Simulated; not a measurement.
## Single-point calculation, with input and output: LuBi

System: LuBi (2 atoms in the cell).
Method: DFT, PBE, plane waves, PAW, no spin polarisation.

The structure was built on a prototype by a generator. The geometry comes from this level: r2SCAN. It belongs to a series of runs on one base structure; here: scf.occupations = tetrahedron. Figures and captions count atoms from 1; the log counts them from 0 in places.

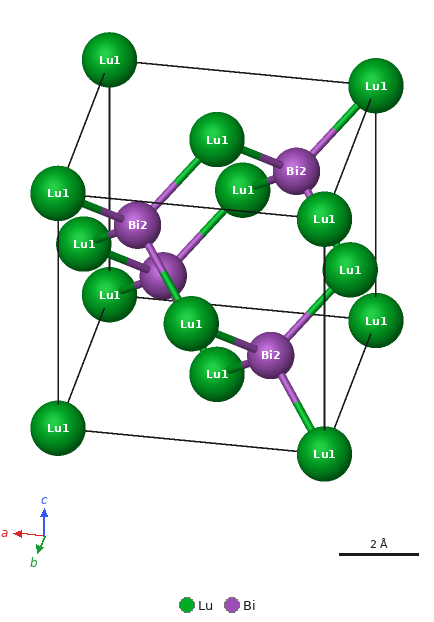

*The structure as given in the input (ball-and-stick view of the cell 4 times as large as that of the calculation, set on its symmetry axes, seen at an oblique angle; atoms are numbered from 1 in the order of the input). An atom can appear more than once, as a periodic image.*

### Summary

```tsv
quantity	value
outcome	converged
space group (tolerance 0.01 Å)	F-43m (216)
electrons treated	40
free energy	−27129.4823 eV
Fermi energy	7.085 eV
gap on the k-point mesh	1.50 eV
pressure	0.88 GPa
largest force (length of the vector)	under 0.001 eV/Å
hardware	4 threads of Arm Neoverse N1, 112 GiB of memory available, shared host
wall time	1.2 s (CPU time 3.6 s)
peak memory	0.36 GiB
```

### Notes

Settings chosen away from the usual ones: scf.occupations = tetrahedron. Spin–orbit coupling is left out, which matters for Bi.

### Input file
```yaml
crystal:
  lattice:
    - [0.0, 3.4623562563, 3.4623562563]
    - [3.4623562563, 0.0, 3.4623562563]
    - [3.4623562563, 3.4623562563, 0.0]
  atoms:
    - { symbol: Lu, position: [0.0, 0.0, 0.0] }
    - { symbol: Bi, position: [0.25, 0.25, 0.25] }
kpoints:
  mp_grid: { grid: [4, 4, 4] }
hamiltonian:
  xc: pbe
scf:
  occupations: { method: tetrahedron }
  n_extra_bands: 4
output:
  forces: true
  stress: true
  eigenvalues: true
```

Launched with:
```bash
dft run input.yaml --threads 4 --pin off --max-ram 3686MiB --backend cpu --events-out ev --progress --plain --runs-dir out
```

### Log
```
Warning: output.forces, output.stress, relax.cell or npt_langevin: where a Kohn–Sham band that disperses or a degenerate level is filled in part under the method tetrahedron, the forces or the stress that this run publishes need not agree with its energy (scf.occupations.method in the input reference, under Limitations); prefer a smearing scheme for the forces or the stress
scf.n_extra_bands = 4 over 20 filled bands (N_el = 40.0): the run solves 24 bands
Engine: dft, aarch64-unknown-linux-gnu
Pseudopotentials: kind: paw
Pseudopotential: Lu, paw, valence charge 25, recommended cutoff 420 eV (normal), Lu.paw
Pseudopotential: Bi, paw, valence charge 15, recommended cutoff 420 eV (normal), Bi.paw
Functional definition: PBE
  parameter kappa = 0.804
  parameter beta = 0.06672455060314922
  exchange = pbe_x(kappa = kappa, mu = beta*pi^2/3)
  correlation = pbe_c(beta = beta)
Crystal: 2 atoms, lattice volume = 83.013 Å³
Basis set: ecut = 420 eV, 1639 PW (Γ), exchange–correlation on 72×72×72 points (8 copies of the dense FFT grid, shifted against one another)
Bands: 24, of which v1, the nominal top of the filled ones, is band 20 counted from 1 (19 counted from 0)
Symmetry: 24 space group operations
Space group: F-43m (ITA 216), of the structure as read, at distance tolerance 4.4e-5 Å
k-points: 8 of 64 (time reversal used)
Non-local potential: Lu, projectors of the file, l = 0: 3, l = 1: 2, l = 2: 2, l = 3: 3
Non-local potential: Bi, projectors of the file, l = 0: 2, l = 1: 2, l = 2: 2, l = 3: 2
PAW form: soft (Blöchl's): semilocal exchange-correlation on the pseudo side does not see the compensation charge
PAW one-centre angular grid: Lu, 590 points (default); XC on 64 Gauss nodes
PAW one-centre angular grid: Bi, 590 points (default); XC on 64 Gauss nodes
Initial density: superposition of atomic densities (neutral atoms: chi_scale 0, normalization atom), corrected by the library's trained network
Initial wavefunctions: pseudopotential atomic-orbital guess
Functional: x = pbe(κ = 0.804, μ = 0.2195149727645171), c = pbe(β = 0.06672455060314922)
SCF iter   1: F=—  HF=-27129.483068 eV  |F-HF|=—  |Δ(HF+E_count)|=         —  Δρ=2.16e-3  dr2=6.20e-3  ethr=1.77e-3  ⟨swp⟩=5.6  Hψ=969  notcnv=0
preconditioner: auto → none  [insulator: Δε(μ)=1.476 eV  Ē_g=15.252 eV  n_scr=14 (ndim 8)  ℏωp=25.1 eV  f_vac=0.168  ε∞_Penn≈3.7]
SCF iter   2: F=—  HF=-27129.482188 eV  |F-HF|=—  |Δ(HF+E_count)|=   8.80e-4  Δρ=1.17e-3  dr2=1.19e-3  ethr=1.55e-5  ⟨swp⟩=4.4  Hψ=583  notcnv=0
SCF iter   3: F=—  HF=-27129.482478 eV  |F-HF|=—  |Δ(HF+E_count)|=   2.90e-4  Δρ=7.19e-4  dr2=4.44e-4  ethr=2.99e-6  ⟨swp⟩=4.1  Hψ=529  notcnv=0
SCF iter   4: F=—  HF=-27129.482333 eV  |F-HF|=—  |Δ(HF+E_count)|=   1.45e-4  Δρ=1.44e-4  dr2=1.97e-5  ethr=1.11e-6  ⟨swp⟩=4.1  Hψ=567  notcnv=0
SCF iter   5: F=—  HF=-27129.482315 eV  |F-HF|=—  |Δ(HF+E_count)|=   1.76e-5  Δρ=1.97e-5  dr2=3.54e-7  ethr=4.93e-8  ⟨swp⟩=4.0  Hψ=404  notcnv=0
SCF iter   6: F=-27129.482316 eV  HF=-27129.482316 eV  |F-HF|=1.60e-8  |Δ(HF+E_count)|=   3.67e-7  Δρ=6.41e-6  dr2=3.10e-8  ethr=2.50e-10  ⟨swp⟩=6.8  Hψ=1068  notcnv=0
SCF 1 converged in 6 iterations: F = -27129.482316 eV  dr2 = 3.10e-8
  greatest PAW one-centre occupation: 0.998 electrons in one spin orbital (limit 2), on the Lu atom at site 0 (counted from 0), in its partial waves of l = 0
```

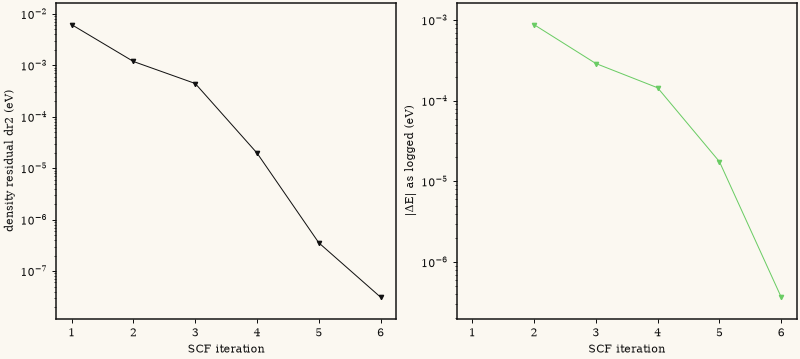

*Convergence of the self-consistent field: density residual dr2 and size of the energy change against the SCF iteration.*

The residual falls at every step.

```
SCF converged after 6 iterations
Stability not checked: this state was not tested for a lower state beside it, because cold or Methfessel-Paxton smearing, or corrected tetrahedra, fill the levels in a way that the test cannot read (fill_not_monotonic; see scf.lower_state_search)
Free energy (F): -27129.482316 eV
Harris-Foulkes:  -27129.482316 eV  (|F-HF|=1.60e-8)
Internal energy: -27129.482316 eV  (E = F + TS)
E sigma→0 (E₀):  -27129.482316 eV
Fermi energy:    7.085413 eV
--- Per-component energies (eV) ---
  E_band       = -287.077473
  E_kinetic    = 720.152256
  E_local      = -9994.126386  (includes V_loc(G=0)·N_el)
  E_nonlocal   = 1134.220772
  E_hartree    = 4093.165020
  E_xc         = -367.501162
  E_vxc        = -400.213170  (∫ρ·V_xc dr)
  E_paw        = -18038.084485  (= ΣΔE_a)
  E_vpaw       = 66.551346  (= ΣTr[D̂ρ^β])
  E_aug_tail   = -0.000407  (compensation charges beyond the density's cutoff)
  E_ewald      = -4677.307924
  E_smearing   = -0.000000  (= −TS)
  E_closure    = 0.000000  (closes the sum)
  Σ components = -27129.482316   (vs F -27129.482316, Δ=0.00e0)
--- Forces (eV/Å), atoms counted from 1 ---
  atom   1  Lu     0.00000000    -0.00000000     0.00000000
  atom   2  Bi    -0.00000000     0.00000000     0.00000000
  max |Σ_I F_I| component: 1.30e-16 eV/Å
--- Stress (GPa, compression-positive) ---
        0.876752       0.000000      -0.000000
        0.000000       0.876752       0.000000
       -0.000000       0.000000       0.876752
  P = ⅓ Tr σ = 0.8768 GPa (8.768 kbar)
--- Band table (eV; the first three rows and the last of 8) ---
  k-point 0: bands = ["-49.0217", "-19.6940", "-19.6940", "-19.6940", "-13.6025", "-13.6025", "-13.6025", "-13.5896", "-13.5896", "-2.5263", "2.2604", "2.2604", "2.2604", "2.2740", "2.2740", "2.2740", "2.2878", "6.7322", "6.7322", "6.7322", "8.9231", "10.1593", "10.1593", "13.7805"]
  k-point 1: bands = ["-49.0217", "-19.6967", "-19.6939", "-19.6939", "-13.6121", "-13.6050", "-13.6050", "-13.5882", "-13.5882", "-2.2888", "2.2620", "2.2623", "2.2623", "2.2716", "2.2716", "2.2741", "2.2867", "5.5716", "6.8454", "6.8454", "10.0306", "10.0306", "10.5878", "11.2232"]
  k-point 2: bands = ["-49.0216", "-19.6994", "-19.6938", "-19.6938", "-13.6217", "-13.6067", "-13.6067", "-13.5877", "-13.5877", "-2.0281", "2.2626", "2.2626", "2.2688", "2.2710", "2.2710", "2.2742", "2.2766", "4.9279", "6.9216", "6.9216", "9.7163", "10.3595", "10.3595", "11.3734"]
  k-point 7: bands = ["-49.0216", "-19.6980", "-19.6968", "-19.6940", "-13.6213", "-13.6129", "-13.6106", "-13.5868", "-13.5865", "-1.8562", "2.2576", "2.2651", "2.2681", "2.2698", "2.2705", "2.2732", "2.2764", "5.3710", "5.9429", "6.9296", "8.8214", "10.1454", "10.3345", "10.9851"]
```
